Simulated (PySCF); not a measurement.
**C5H9N (1,2,3,6-tetrahydropyridine): levels of theory compared**

We compute a comparison of 6 runs (BHLYP/6-31G*, PBE/6-31G*, PBE0/6-31G*, SVWN5/6-31G*, r2SCAN/6-31G*, revPBE/6-31G*) of C5H9N (1,2,3,6-tetrahydropyridine). 

The calculation is run with PySCF 2.14.0.

### 1 Starting point

C5H9N has 15 atoms, charge 0, and is taken as a singlet. As SMILES, `C1=CCNCC1`. Geometry: relaxed at GFN2-xTB. This is one conformer, not always the lowest.

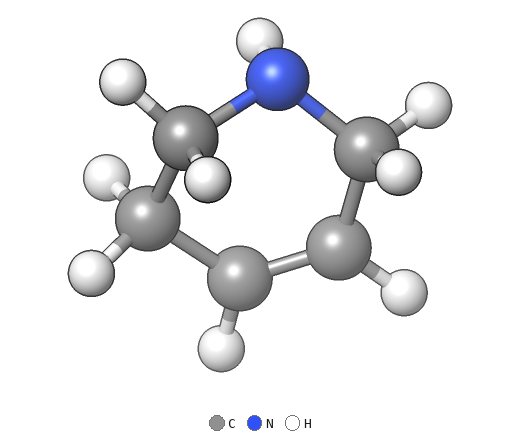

The structure, seen from a chosen angle (carbon grey, nitrogen blue, hydrogen white).

### 2 The energy at BHLYP/6-31G(d) (spherical functions) (run 1)

calc.py reads:

```python
from pyscf import gto, dft

mol = gto.Mole()
mol.atom = '''
C   -1.183840  -0.684800   0.344260
C   -0.109480  -1.026950   1.036330
C    1.238000  -0.408780   0.780720
N    1.322450   0.312460  -0.478730
C    0.156140   1.154090  -0.670490
C   -1.148980   0.350020  -0.741490
H   -2.140520  -1.153320   0.532040
H   -0.158470  -1.761700   1.826970
H    2.015080  -1.177740   0.795380
H    1.465190   0.300750   1.588320
H    1.372630  -0.356120  -1.243200
H    0.113430   1.846230   0.175610
H    0.297760   1.737230  -1.584100
H   -1.230430  -0.148370  -1.714560
H   -2.008960   1.017000  -0.647060
'''
mol.max_memory = 1860
mol.verbose = 4
mol.charge = 0
mol.basis = '6-31g*'
mol.build()

mf = dft.RKS(mol, xc='bhandhlyp')
mf.conv_tol = 1e-10
mf.grids.level = 5
mf.kernel()
if not mf.converged:
    mf = mf.newton().run(mf.mo_coeff, mf.mo_occ)

energy = mf.e_tot
print('E(%s) = %.9f' % ('BHLYP', energy))
```

Launch:

```console
$ OMP_NUM_THREADS=1 python calc.py
```

Log:

```text
PySCF version 2.14.0

[... 85 lines left out ...]
converged SCF energy = -250.507385862587
E(BHLYP) = -250.507385863
```

Run time: 46 s. Hardware: 1 thread of Intel Xeon at 2.70GHz, shared host; peak memory 0.54 GiB.

### 3 The energy at PBE/6-31G(d) (spherical functions) (run 2)

job.py reads:

```python
from pyscf import gto, dft

mol = gto.M(
    atom='''
C   -1.183840  -0.684800   0.344260
C   -0.109480  -1.026950   1.036330
C    1.238000  -0.408780   0.780720
N    1.322450   0.312460  -0.478730
C    0.156140   1.154090  -0.670490
C   -1.148980   0.350020  -0.741490
H   -2.140520  -1.153320   0.532040
H   -0.158470  -1.761700   1.826970
H    2.015080  -1.177740   0.795380
H    1.465190   0.300750   1.588320
H    1.372630  -0.356120  -1.243200
H    0.113430   1.846230   0.175610
H    0.297760   1.737230  -1.584100
H   -1.230430  -0.148370  -1.714560
H   -2.008960   1.017000  -0.647060
''',
    charge=0,
    max_memory=1860,
    basis='6-31g*',
    verbose=4,
)

calc0 = dft.RKS(mol)
calc0.xc = 'pbe'
calc0.grids.level = 5
calc0.conv_tol = 1e-10
calc0.kernel()
if not calc0.converged:
    calc0 = calc0.newton().run(calc0.mo_coeff, calc0.mo_occ)

energy = calc0.e_tot
print(f'total energy: {energy:.8f} hartree')
```

Launch:

```console
$ OMP_NUM_THREADS=1 python job.py
```

Log:

```text
PySCF version 2.14.0

[... 88 lines left out ...]
converged SCF energy = -250.323766507443
total energy: -250.32376651 hartree
```

Run time: 56 s. Hardware: 1 thread of Intel Xeon at 2.70GHz, shared host; peak memory 0.54 GiB.

Runs 3 to 5 aren't shown in full; the table further down has their settings and results.

### 4 A single-point energy at revPBE/6-31G(d) (spherical functions) (run 6)

input.py reads:

```python
# C1=CCNCC1
from pyscf import gto, dft

molecule = gto.Mole()
molecule.atom = [
    ('C', (-1.183840, -0.684800, 0.344260)),
    ('C', (-0.109480, -1.026950, 1.036330)),
    ('C', (1.238000, -0.408780, 0.780720)),
    ('N', (1.322450, 0.312460, -0.478730)),
    ('C', (0.156140, 1.154090, -0.670490)),
    ('C', (-1.148980, 0.350020, -0.741490)),
    ('H', (-2.140520, -1.153320, 0.532040)),
    ('H', (-0.158470, -1.761700, 1.826970)),
    ('H', (2.015080, -1.177740, 0.795380)),
    ('H', (1.465190, 0.300750, 1.588320)),
    ('H', (1.372630, -0.356120, -1.243200)),
    ('H', (0.113430, 1.846230, 0.175610)),
    ('H', (0.297760, 1.737230, -1.584100)),
    ('H', (-1.230430, -0.148370, -1.714560)),
    ('H', (-2.008960, 1.017000, -0.647060)),
]
molecule.basis = '6-31g*'
molecule.verbose = 3
molecule.max_memory = 1860
molecule.build()

ks = dft.RKS(molecule)
ks.xc = 'revpbe'
ks.conv_tol = 1e-10
ks.grids.level = 5
ks.kernel()
if not ks.converged:
    ks = ks.newton().run(ks.mo_coeff, ks.mo_occ)

e_tot = ks.e_tot
print('E = %.10f Eh' % e_tot)
```

Launch:

```console
$ OMP_NUM_THREADS=1 python input.py
```

Log:

```text
converged SCF energy = -250.583893243268
E = -250.5838932433 Eh
```

It took 47 s on 1 thread of Intel Xeon at 2.70GHz, shared host; peak memory 0.54 GiB.

### 5 The series

```csv
run,level,energy (Eh),dipole moment (D),HOMO energy (eV),LUMO energy (eV),wall time
1,BHLYP/6-31G* (spherical functions),-250.507386,1.13,-7.41,2.24,46 s
2,PBE/6-31G* (spherical functions),-250.323767,0.99,-4.51,0.00,56 s
3,PBE0/6-31G* (spherical functions),-250.365285,1.07,-6.02,1.03,46 s
4,SVWN5/6-31G* (spherical functions),-248.375009,1.01,-4.58,-0.17,40 s
5,r2SCAN/6-31G* (spherical functions),-250.504474,1.04,-4.86,0.17,72 s
6,revPBE/6-31G* (spherical functions),-250.583893,0.98,-4.48,0.07,47 s
```

### 6 Outcome

```
            quantity          value
 run 6: total energy  -250.58389 Eh
run 6: dipole moment         0.98 D
  run 6: HOMO energy       -4.48 eV
  run 6: LUMO energy        0.07 eV
run 6: HOMO–LUMO gap        4.55 eV
```

What this shows: The dipole moment (its size) runs from 0.98 D (revPBE/6-31G*) to 1.13 D (BHLYP/6-31G*). The HOMO–LUMO gap runs from 4.41 eV (SVWN5/6-31G*) to 9.65 eV (BHLYP/6-31G*). Totals of different functionals can't be ranked against each other. All runs together took 5.1 min, the longest 72 s.
